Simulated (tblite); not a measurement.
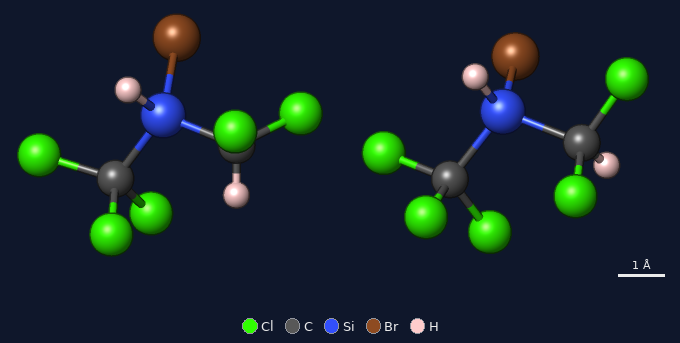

Two geometries of C2H2BrCl5Si, drawn at one scale. One is the start of a relaxation, the other its converged end. The picture is a ball-and-stick view, seen at a tilt.

These are results of GFN2-xTB geometry optimisation, gas phase (tblite), not measurements. 

Which of the two is the end point?

Answer. The right one is the relaxed one. After 121 geometry steps the energy has fallen by 6.74 kcal/mol. The largest move after the best rigid fit is that of a Cl atom, 1.54 Å. By element the largest moves are Cl 1.54 Å, H 1.28 Å, Br 0.54 Å, C 0.27 Å, Si 0.08 Å. Among the contacts that change: Br–Si 2.256 → 2.189 Å, C–Si 1.867 → 1.934 Å, C–Si 1.872 → 1.915 Å, C–Cl 1.752 → 1.779 Å. Bond angles that change, for instance: Si–C–H 106.7° → 115.2°, C–Si–Br 113.1° → 106.9°, Br–Si–H 106.2° → 111.9°. Among other motions, groups turn about C–Si by about 70°.

The GFN2-xTB geometry optimisation behind this (11 atoms in its input) took 3 s of wall time on one thread of Arm Neoverse N1, with a peak memory of 0.18 GiB. The host was shared with other jobs, which can slow a run.
